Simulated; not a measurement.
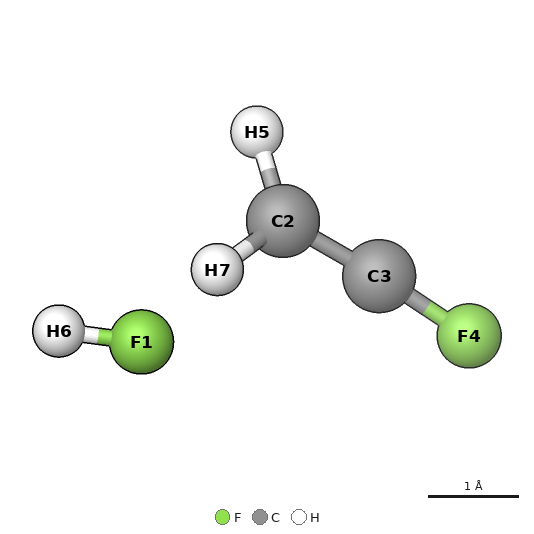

The atoms are numbered. Charge +1, singlet. The geometry was computed by an optimisation with PBE-D4/def2-SVP. No frequency run is at hand to confirm it as a minimum.

Which atoms are bonded, and how long are the bonds?

```
 bond  length (Å)
F1–H6       0.945
C2–C3       1.270
C2–H5       1.110
C2–H7       1.165
C3–F4       1.227
```

Timing: the calculation behind this (7 atoms in its input) took 29 s on 2 threads of Arm Neoverse V1. The host was shared with other jobs. The program was a development build.
